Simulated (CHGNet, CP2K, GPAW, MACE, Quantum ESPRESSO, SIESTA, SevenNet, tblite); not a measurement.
**Twisted Ti2CO2 MXene bilayer, 38.21° (70 atoms) in tblite**

How near does tblite come to plane waves for twisted Ti2CO2 MXene bilayer, 38.21° (70 atoms)?

Program: tblite 0.8.0. Level of theory: the method is named at each step. Results are calculated unless marked as measured.

### 1. The structure

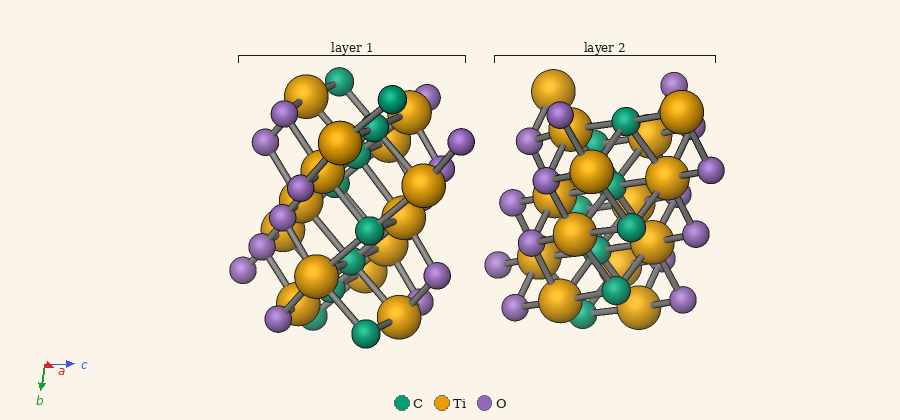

The cell as given, from the side, with the c axis across the page (carbon teal, titanium orange, oxygen purple). Some periodic images of atoms are drawn too.

The cell holds 70 atoms: 14 C, 28 Ti and 28 O. Cell: a = 8.017 Å, b = 8.017 Å, c = 23.800 Å, α = 90.0°, β = 90.0°, γ = 120.0°. It derives from Ti2CO2 (Ti2CO2 MXene). Ti2CO2 MXene (a = 3.03 Å) under Ti2CO2 MXene (a = 3.03 Å), bilayer, commensurate cell of 7 unit cells a layer, twist 38.21 deg; facing planes 2.92 Å apart; 12 Å of vacuum; layers as built, displaced by a Gaussian of 0.01 Å. Then every atom was moved at random, 0.03 Å r.m.s. a Cartesian component. Regions: layer 1, 35 atoms (7 C, 14 Ti and 14 O); layer 2, 35 atoms (7 C, 14 Ti and 14 O). Vacuum lies along c.

The yardstick, on the same geometry:

- method: Kohn-Sham DFT, PBE, SSSP efficiency 1.3.0 pseudopotentials, plane waves (Quantum ESPRESSO 7.5); sssp-pbe-1.3.0-efficiency, cutoffs 60/480 Ry, Γ point
- r.m.s. force component: 0.4741 eV/Å
- longest force: 1.644 eV/Å
- gap (highest filled to lowest empty level): 0.3976 eV
- time: 29 min on 1 thread of Arm Neoverse V2, shared host
- CPU time: 29 min

### 2. GFN1-xTB

Method: GFN1-xTB tight binding, diagonalisation.

The input, run.py:

```python
import numpy as np
from ase.io import read
from tblite.ase import TBLite

atoms = read("structure.xyz")
atoms.calc = TBLite(method="GFN1-xTB", electronic_temperature=580, accuracy=1.0, max_iterations=250, mixer_damping=0.1, verbosity=1)
energy = atoms.get_potential_energy()
forces = atoms.get_forces()
print(f"energy {energy:.6f} eV")
print("forces (eV/A)")
for i, (a, f) in enumerate(zip(atoms, forces)):
    print(f"{i:4d} {a.symbol:2s} {f[0]:10.5f} {f[1]:10.5f} {f[2]:10.5f}")
print("charges (e)")
print(np.array2string(atoms.get_charges(), precision=4, suppress_small=True, max_line_width=110, threshold=100000))
```

The input, structure.xyz:

```xyz
70
Lattice="8.01660 0.00000 0.00000 -4.00830 6.94258 0.00000 0.00000 0.00000 23.80000" Properties=species:S:1:pos:R:3 pbc="T T T"
C -3.99688 6.94001 8.22028
Ti 0.57030 1.65164 9.54713
Ti 1.75724 0.29242 6.92413
O 1.72934 0.36810 10.43273
O 0.56092 1.65900 5.96880
C -0.55222 2.93525 8.20386
Ti -0.00685 4.65646 9.57807
Ti 1.15078 3.31300 6.88962
O 1.15162 3.25697 10.38703
O 0.04541 4.67798 5.96785
C -1.15114 5.96263 8.19315
Ti 3.42245 0.67260 9.59854
Ti 0.54421 6.28838 6.92509
O 0.53739 6.27880 10.45463
O 3.45407 0.66892 5.96476
C 2.30225 1.92261 8.27336
Ti 2.89235 3.70713 9.53285
Ti 4.00998 2.28827 6.96745
O 4.01940 2.26168 10.40917
O 2.84393 3.67144 6.03187
C 1.69836 5.00442 8.23004
Ti 2.30858 6.58650 9.51119
Ti 3.43599 5.32524 6.89914
O 3.50361 5.33864 10.38822
O 2.27010 6.59899 6.01212
C 5.21091 0.97758 8.23908
Ti 5.70064 2.61950 9.57284
Ti 6.91159 1.28979 6.92128
O 6.88017 1.30312 10.43630
O 5.72377 2.64429 6.00165
C 4.60169 3.96255 8.22028
Ti -2.88409 5.59954 9.52071
Ti -1.68192 4.31391 6.90581
O -1.68204 4.27996 10.45796
O -2.87700 5.53615 5.97523
C 5.77051 3.88576 15.58733
Ti 4.65628 2.55431 16.84635
Ti 4.07003 4.17041 14.27810
O 4.05119 4.20623 17.78860
O 4.66807 2.58903 13.32871
C 3.43315 5.83031 15.59352
Ti 2.29808 4.54163 16.85992
Ti 1.75010 6.21569 14.29737
O 1.75824 6.22881 17.85119
O 2.33536 4.51608 13.34799
C 2.95989 2.87728 15.56710
Ti 1.75419 1.54209 16.89372
Ti 1.17832 3.25433 14.24168
O 1.23408 3.24455 17.80073
O 1.74501 1.64616 13.40107
C 5.20057 0.89261 15.54307
Ti 0.07091 6.54637 16.89729
Ti 3.51985 1.20801 14.25525
O 3.48349 1.15948 17.78288
O 0.00313 6.50686 13.31872
C 0.60950 4.87022 15.57758
[... 10 atom lines left out ...]
Ti -2.83435 5.54157 16.90062
Ti 0.65852 0.30415 14.30261
O 0.59030 0.18446 17.81882
O -2.82457 5.46881 13.36632
```

Started as:

```console
OMP_NUM_THREADS=1 python run.py > output.txt
```

Output:

```text
------------------------------------------------------------
  cycle        total energy    energy error   density error
------------------------------------------------------------
      1     -164.4227245689  -1.6455804E+02   1.3055623E+00
      2     -179.7926141568  -1.5369890E+01   1.0146876E+00
      3     -167.2075818792   1.2585032E+01   1.2245682E+00
      4     -185.2888615444  -1.8081280E+01   6.0654443E-01
      5     -80.20888024386   1.0507998E+02   8.0480658E-01
      6     -175.7118278240  -9.5502948E+01   5.5761781E-01
      7     -7.959641104960   1.6775219E+02   9.6236568E-01
      8     -191.5700746357  -1.8361043E+02   8.1068334E-01
      9     -99.97003519110   9.1600039E+01   6.7050505E-01
     10     -193.4882189276  -9.3518184E+01   4.6790406E-01
     11     -191.1384341618   2.3497848E+00   4.0887798E-01
     12     -193.2198685612  -2.0814344E+00   3.1055410E-01
     13     -194.1628501934  -9.4298163E-01   2.6294151E-01
     14     -194.4627686964  -2.9991850E-01   2.4330934E-01
     15     -197.0940284069  -2.6312597E+00   2.3852234E-01
     16     -197.4152641900  -3.2123578E-01   2.2797897E-01
     17     -197.5260102419  -1.1074605E-01   1.9831597E-01
     18     -197.7149712227  -1.8896098E-01   1.5788312E-01
     19     -197.5673422430   1.4762898E-01   1.3731438E-01
     20     -197.9414777079  -3.7413546E-01   1.0908809E-01
     21     -197.9712226531  -2.9744945E-02   9.7423029E-02
     22     -197.9579069958   1.3315657E-02   9.1957067E-02
     23     -198.0315453114  -7.3638316E-02   7.4442931E-02
     24     -198.0688828678  -3.7337556E-02   6.5172862E-02
[...]
42     -198.1600108614  -1.4021019E-05   2.8947922E-04
     43     -198.1600149112  -4.0498651E-06   1.4730042E-04
     44     -198.1600152884  -3.7719317E-07   8.2500975E-05
     45     -198.1600157677  -4.7922376E-07   6.8936287E-05
     46     -198.1600157090   5.8698674E-08   5.3650288E-05
     47     -198.1600158039  -9.4885110E-08   3.8416903E-05
     48     -198.1600157844   1.9491580E-08   2.8120196E-05
     49     -198.1600158781  -9.3699555E-08   1.6545428E-05
------------------------------------------------------------
energy -5392.208687 eV
forces (eV/A)
   0 C     0.13369   -0.29844   -0.10666
   1 Ti   -0.27493    0.37956    0.49512
   2 Ti    0.08663    0.40252   -0.18695
   3 O     0.23230   -0.28661   -0.69781
   4 O     0.10963    0.06857    1.17468
   5 C     0.00841    0.27267    0.05137
   6 Ti   -0.20552   -0.05929    0.52653
   7 Ti   -0.12687   -0.20159   -0.40932
   8 O     0.08099    0.27213   -0.48843
   9 O    -0.12626   -0.29062    1.15065
  10 C     0.16935   -0.27687    0.19464
  11 Ti   -0.30908    0.13372    0.59616
  12 Ti    0.11933    0.08167   -0.47778
  13 O     0.09535   -0.27852   -0.97355
  14 O    -0.14299   -0.00583    1.27540
  15 C     0.14411    0.29017   -0.77139
  16 Ti   -0.45217   -0.12598   -0.11127
  17 Ti    0.23864   -0.00550   -0.39128
  18 O     0.10259    0.11330   -0.49723
  19 O    -0.04592   -0.13183    1.05999
  20 C     0.26111   -0.56420    0.28424
  21 Ti   -0.26884    0.61059    0.22295
  22 Ti    0.06585   -0.04565   -0.75637
  23 O    -0.12173   -0.43860   -0.37279
[...]
62 Ti   -0.07386   -0.32348   -0.80010
  63 O     0.03282    0.04983   -1.11921
  64 O     0.16471   -0.12513    1.34947
  65 C    -0.30877    0.04880   -0.46511
  66 Ti   -0.29596    0.21885    0.61643
  67 Ti    0.04830   -0.11945   -0.44271
  68 O     0.22210    0.00661   -1.09861
  69 O     0.17020    0.21456    0.90608
charges (e)
[-0.4071  0.6732  0.6375 -0.4539 -0.4586 -0.4136  0.6804  0.6851 -0.4582 -0.4516 -0.4235  0.6839  0.663
 -0.4523 -0.4514 -0.4018  0.639   0.6532 -0.451  -0.4587 -0.4147  0.6353  0.6776 -0.4473 -0.4538 -0.4054
  0.6694  0.6621 -0.4527 -0.4609 -0.4064  0.6423  0.6718 -0.4567 -0.4528 -0.4151  0.6575  0.6694 -0.4573
 -0.4547 -0.4125  0.6585  0.6419 -0.4494 -0.4575 -0.4142  0.6768  0.681  -0.4572 -0.4564 -0.4117  0.6848
  0.6585 -0.4554 -0.4541 -0.4339  0.6565  0.6765 -0.4538 -0.4479 -0.4167  0.6375  0.6262 -0.46   -0.4538
 -0.4117  0.6847  0.6344 -0.451  -0.4609]
```

Banners, paths, timers and routine set-up lines are dropped from the logs unmarked, and long logs keep their key lines alone; longer cuts are marked.

Against the reference:

```
r.m.s. force component                  : 0.4696 eV/Å
r.m.s. difference of force components   : 548.8 meV/Å
longest difference of force vectors     : 1829 meV/Å
force difference over r.m.s. force      : 115.7 %
slope of forces against the reference's : 0.3207
correlation of force components         : 0.3238
```

Length of the force difference by element (eV/Å):

```
element  atoms  mean  most
      C     14  0.31  0.44
      O     28   1.1   1.8
     Ti     28  0.82   1.5
```

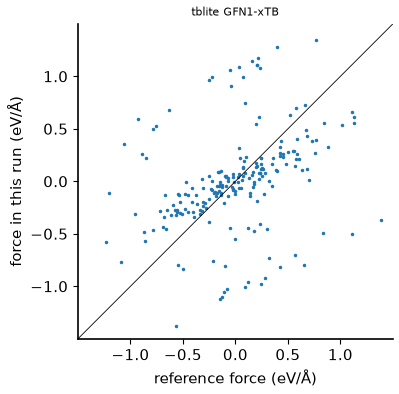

Force components against those of the reference; the line marks equality.

A closer look about O45, picked at random: 13 atoms, nearest first, numbered in the order of the input, with positions taken from that point.

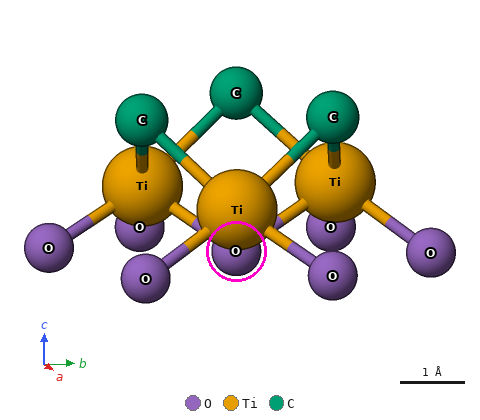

The atoms of the table, within 3.1 Å (arrows a, b, c point along x, y, z); some may hide others; the central atom is ringed.

```
atom      x      y      z  distance (Å)  Mulliken charge (e)     Fx     Fy  Fz (eV/Å)
 O45   0.00   0.00   0.00          0.00                -0.46  -0.06  -0.11       0.99
Ti48  -1.16  -1.26   0.89          1.93                 0.68   0.53   0.24      -0.80
Ti38   1.73  -0.35   0.93          2.00                 0.67  -0.19   0.12      -0.80
Ti43  -0.59   1.70   0.95          2.03                 0.64   0.49  -0.05      -0.84
 C41   1.10   1.31   2.25          2.82                -0.41   0.28   0.39      -0.26
 C46   0.62  -1.64   2.22          2.83                -0.41  -0.26  -0.20       0.17
 C56  -1.73   0.35   2.23          2.84                -0.43   0.00  -0.17      -0.05
 O50  -0.59  -2.87   0.05          2.93                -0.46  -0.03  -0.58       0.68
 O60  -2.78  -0.97  -0.01          2.94                -0.45  -0.31   0.05       1.00
 O70   2.86   0.95   0.02          3.01                -0.46   0.17   0.21       0.91
 O40   2.33  -1.93  -0.02          3.03                -0.45  -0.14  -0.13       1.08
 O65   0.52   3.00  -0.04          3.05                -0.45   0.16  -0.13       1.35
 O55  -2.33   1.99  -0.03          3.07                -0.45  -0.14   0.04       1.10
```

Atoms are counted from 1 here, from 0 in the log.

Forces lie 116 % from the reference's.

### 3. Outcome

- force difference from the reference: tblite GFN1-xTB, 116 %

Tight binding differs by 116 % (tblite GFN1-xTB); it is another model, with fitted parameters of its own, and the xTB methods hold dispersion. Periodic xTB results under one method name differ between programs and library versions. The reference's PBE has no dispersion term, which matters for the binding between molecules or layers. The runs have no spin polarisation, so any moments at edges, vacancies or dangling bonds can't form. The electronic-structure runs sample only Γ, in a cell whose shortest periodic width is 7 Å.

[Also dropped from logs without a mark: logging warnings of Python, and SIESTA's first energy breakdown and zero terms.]

[Logs are printed without paths, hosts, clocks, repeated set-up lines and the standing remarks that a program may print on its own settings, such as how far it seeks lower states.]

[Hosts, paths, dates, database ids (printed as entryN), source tags and the programs' standing remarks are cut or masked in the printed files.]
